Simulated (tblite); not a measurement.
# Saddle-point search of Si3H6S3

The run: saddle-point search of Si3H6S3. Method and program: GFN2-xTB saddle search (eigenvector following) and harmonic vibrations, gas phase (tblite 0.8.0).

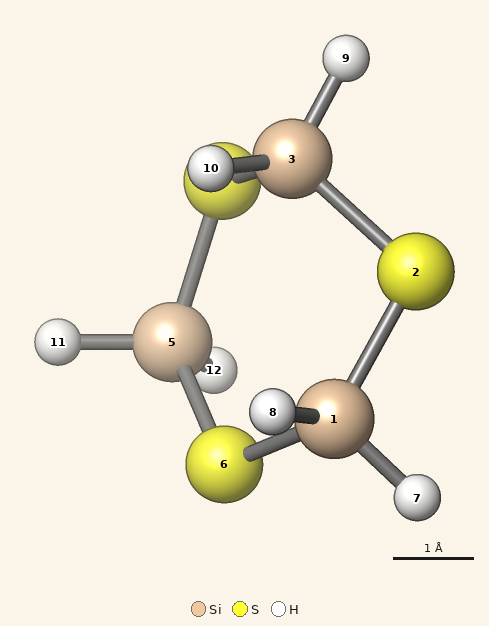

Fig. 1: The starting structure (ball-and-stick view, seen at a tilt; atoms are numbered from 1 in the order of the input). Bond lengths as drawn: H–Si 1.44 to 1.45 Å and S–Si 2.15 to 2.16 Å.

### Summary

| quantity | value |
| --- | --- |
| outcome | converged |
| total energy | −493.8703 eV |
| point group | C1 |
| hardware | 1 CPU thread, shared host |
| wall time | 3.5 s |
| peak memory | 0.19 GiB |

### Input file
```
{"job": {"xc": "GFN2-xTB", "basis": "xTB", "kind": "saddle"}, "charge": 0, "multiplicity": 1}
Si    -1.538577    -1.160018    -0.657157
S     -1.992176     0.449070     0.689040
Si    -0.442605     1.894621     0.339681
S      1.454831     1.235886     1.096349
Si     1.960613    -0.727310     0.368515
S      0.462728    -1.946042    -0.589748
H     -2.390397    -2.241678    -0.215659
H     -1.730113    -0.679247    -2.015426
H     -0.788220     3.013404     1.183321
H     -0.329732     2.147532    -1.088509
H      2.961937    -0.530046    -0.662738
H      2.371711    -1.456169     1.552332
```

The first line tells a small driver script what to run in tblite; the rest is the geometry in Å.

Launched with:
```bash
OMP_NUM_THREADS=1 python <driver script> task.json out
```

### What the program printed
```
step      E/eV     max force
  0    -493.86801   0.0258
  1    -493.86977   0.0443
  2    -493.86966   0.0958
  3    -493.87018   0.0067
  4    -493.87034   0.0261
  5    -493.87028   0.0037
lowest wavenumbers (cm-1): -65.6 10.9 102.0 138.1 142.2 224.2
```

### Trajectory as extended XYZ (Å, eV, eV/Å), 6 frames, from step=0 to step=5
```
12
Properties=species:S:1:pos:R:3:forces:R:3 step=0 energy=-493.86801
Si   -1.5386   -1.1600   -0.6572   -0.0060  -0.0090   0.0040
S    -1.9922    0.4491    0.6890    0.0250  -0.0040   0.0050
Si   -0.4426    1.8946    0.3397    0.0060  -0.0060  -0.0030
S     1.4548    1.2359    1.0963   -0.0150   0.0100   0.0100
Si    1.9606   -0.7273    0.3685    0.0000   0.0010   0.0110
S     0.4627   -1.9460   -0.5897    0.0030  -0.0080  -0.0020
H    -2.3904   -2.2417   -0.2157   -0.0070   0.0130   0.0000
H    -1.7301   -0.6792   -2.0154   -0.0020   0.0140  -0.0080
H    -0.7882    3.0134    1.1833   -0.0030  -0.0030  -0.0130
H    -0.3297    2.1475   -1.0885   -0.0080  -0.0110   0.0110
H     2.9619   -0.5300   -0.6627    0.0120   0.0010  -0.0140
H     2.3717   -1.4562    1.5523   -0.0060   0.0030  -0.0010
12
Properties=species:S:1:pos:R:3:forces:R:3 step=1 energy=-493.86977
Si   -1.5266   -1.1469   -0.6557   -0.0280   0.0000  -0.0090
S    -1.9619    0.4073    0.7610    0.0300  -0.0020  -0.0270
Si   -0.4554    1.8797    0.3392    0.0030  -0.0140  -0.0060
S     1.4796    1.2643    1.0363   -0.0210  -0.0110  -0.0170
Si    1.9630   -0.7298    0.3704    0.0050   0.0090   0.0080
S     0.4601   -1.9660   -0.5625   -0.0050   0.0040  -0.0020
H    -2.4106   -2.2297   -0.2820    0.0230   0.0330  -0.0120
H    -1.6841   -0.5931   -1.9938    0.0050  -0.0160   0.0410
H    -0.7944    3.0110    1.1682    0.0000  -0.0030  -0.0030
H    -0.3987    2.1052   -1.0980   -0.0040  -0.0070   0.0280
H     2.9731   -0.5705   -0.6604   -0.0050  -0.0020   0.0060
H     2.3559   -1.4316    1.5773   -0.0040   0.0070  -0.0080
12
Properties=species:S:1:pos:R:3:forces:R:3 step=2 energy=-493.86966
Si   -1.5122   -1.1426   -0.6587   -0.0110  -0.0350  -0.0180
S    -1.9436    0.3836    0.7868    0.0150   0.0030  -0.0120
Si   -0.4714    1.8818    0.3417    0.0570  -0.0140  -0.0100
S     1.5074    1.2932    0.9446   -0.0630  -0.0500  -0.0520
Si    1.9654   -0.7396    0.3684    0.0120   0.0260   0.0230
S     0.4528   -2.0066   -0.5101   -0.0200   0.0340   0.0020
H    -2.4286   -2.2151   -0.3355    0.0370   0.0430  -0.0150
H    -1.6239   -0.5533   -1.9867    0.0060  -0.0210   0.0450
H    -0.7994    2.9924    1.2024    0.0020   0.0020   0.0000
H    -0.4743    2.1336   -1.0932    0.0010  -0.0100   0.0430
H     2.9803   -0.6322   -0.6663   -0.0270   0.0010   0.0310
H     2.3475   -1.3951    1.6066   -0.0100   0.0220  -0.0370
12
Properties=species:S:1:pos:R:3:forces:R:3 step=3 energy=-493.87018
Si   -1.5201   -1.1450   -0.6566    0.0000  -0.0050  -0.0020
S    -1.9551    0.3987    0.7688    0.0010   0.0000   0.0000
Si   -0.4617    1.8796    0.3408    0.0030   0.0000   0.0000
S     1.4867    1.2722    1.0026   -0.0040  -0.0020  -0.0050
Si    1.9631   -0.7336    0.3690   -0.0010  -0.0010   0.0010
S     0.4547   -1.9867   -0.5328   -0.0020   0.0050   0.0020
H    -2.4204   -2.2197   -0.3069    0.0030   0.0050  -0.0020
H    -1.6529   -0.5774   -1.9895    0.0020  -0.0020   0.0050
H    -0.7965    3.0038    1.1809    0.0000  -0.0010  -0.0010
H    -0.4269    2.1142   -1.0945   -0.0010   0.0000   0.0040
H     2.9693   -0.5911   -0.6676   -0.0020  -0.0010   0.0020
H     2.3597   -1.4152    1.5858   -0.0010   0.0020  -0.0030
12
Properties=species:S:1:pos:R:3:forces:R:3 step=4 energy=-493.87034
Si   -1.5120   -1.1431   -0.6580   -0.0020  -0.0080  -0.0060
S    -1.9471    0.3867    0.7824    0.0040   0.0010  -0.0040
Si   -0.4706    1.8811    0.3422    0.0140   0.0010  -0.0020
S     1.5006    1.2867    0.9503   -0.0170  -0.0130  -0.0150
Si    1.9637   -0.7393    0.3680    0.0020   0.0060   0.0060
S     0.4496   -2.0091   -0.5011   -0.0060   0.0100   0.0020
H    -2.4296   -2.2124   -0.3375    0.0100   0.0110  -0.0040
H    -1.6169   -0.5566   -1.9858    0.0020  -0.0060   0.0130
H    -0.7970    2.9938    1.2014    0.0020  -0.0050  -0.0040
H    -0.4687    2.1315   -1.0916    0.0000  -0.0030   0.0160
H     2.9713   -0.6248   -0.6711   -0.0060   0.0000   0.0070
H     2.3567   -1.3945    1.6009   -0.0030   0.0060  -0.0100
12
Properties=species:S:1:pos:R:3:forces:R:3 step=5 energy=-493.87028
Si   -1.5167   -1.1443   -0.6571    0.0010   0.0010   0.0010
S    -1.9526    0.3945    0.7731   -0.0010   0.0000   0.0010
Si   -0.4652    1.8802    0.3415   -0.0020   0.0000   0.0010
S     1.4912    1.2770    0.9818    0.0030   0.0020   0.0010
Si    1.9630   -0.7359    0.3685   -0.0010  -0.0020  -0.0010
S     0.4521   -1.9960   -0.5183    0.0010  -0.0010   0.0010
H    -2.4241   -2.2163   -0.3195   -0.0010  -0.0010   0.0000
H    -1.6370   -0.5700   -1.9880    0.0000   0.0010  -0.0020
H    -0.7962    2.9997    1.1893    0.0000   0.0000   0.0010
H    -0.4430    2.1215   -1.0927   -0.0010   0.0010  -0.0020
H     2.9687   -0.6039   -0.6698    0.0010   0.0000  -0.0010
H     2.3599   -1.4066    1.5910    0.0000   0.0000   0.0020
```

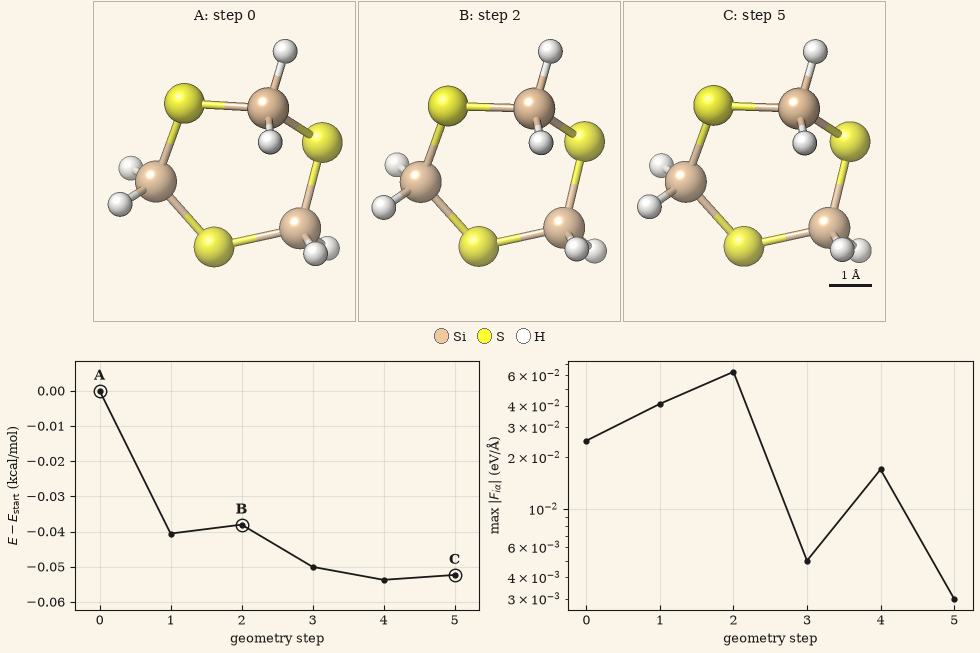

Fig. 2: Frames of the saddle-point search (ball-and-stick view, seen at a tilt) above the curves, on which the letters mark them (steps are counted from 0).

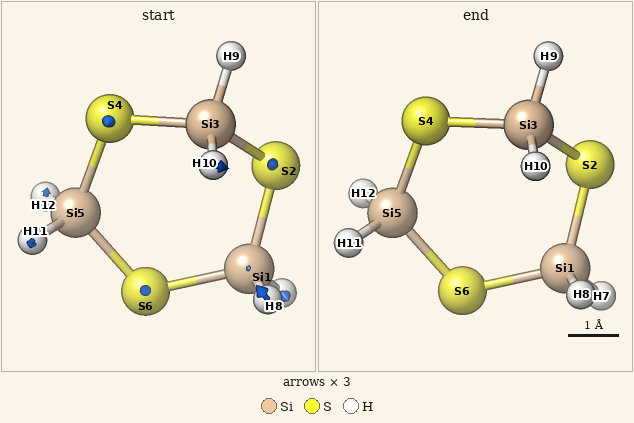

Fig. 3: Before (left) and after (right) the saddle-point search, at one scale (ball-and-stick view, seen at a tilt). The blue arrows give the displacements, magnified 3 times. Over 5 geometry steps the energy falls by 0.05 kcal/mol. Largest force component: 0.025 eV/Å at the start, 0.003 eV/Å at the end. The largest move after the best rigid fit is that of H8, 0.15 Å. Largest moves by element: H 0.15 Å, S 0.13 Å, Si 0.03 Å. (Atoms are counted from 1 in the order of the input.)

Hardware: one thread of Arm Neoverse V1. The machine was shared with other jobs.
